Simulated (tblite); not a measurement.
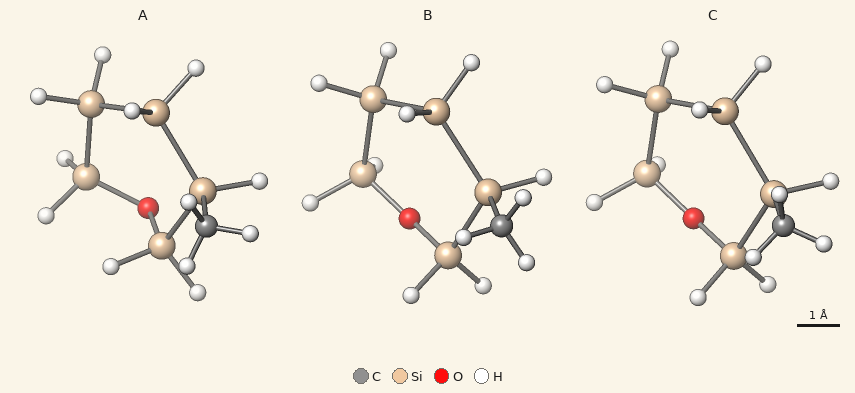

3 geometries from one relaxation of CH12OSi5, in shuffled order. The picture is a ball-and-stick view, seen from a free direction.

All numbers below come from GFN2-xTB geometry optimisation, gas phase in tblite 0.8.0. 

Q: Order the frames from highest to lowest energy.

A: A, C, B. They are steps 0, 87, 129, at +29.5 kcal/mol, +0.80 kcal/mol relative to the last. An H atom moves most after the best rigid fit: 1.21 Å. By element the largest moves are H 1.21 Å, O 0.82 Å, C 0.27 Å, Si 0.26 Å. Some distances before and after: Si–Si 2.759 → 3.199 Å, Si–Si 2.234 → 2.350 Å, Si–Si 2.223 → 2.310 Å, O–Si 1.711 → 1.628 Å. Among the angles between lasting bonds that change: Si–O–Si 107.8° → 158.4°, Si–Si–H 108.9° → 119.0°, O–Si–H 112.2° → 103.1°. Among other motions, torsion angles change about C–Si by about 60°, O–Si by about 35°, O–Si by about 35°. The energy falls by 29.5 kcal/mol in 129 geometry steps.

The GFN2-xTB geometry optimisation behind this (19 atoms in its input) took 1.6 s of wall time on one thread of Arm Neoverse V1, with a peak memory of 0.18 GiB. The host was shared with other jobs.
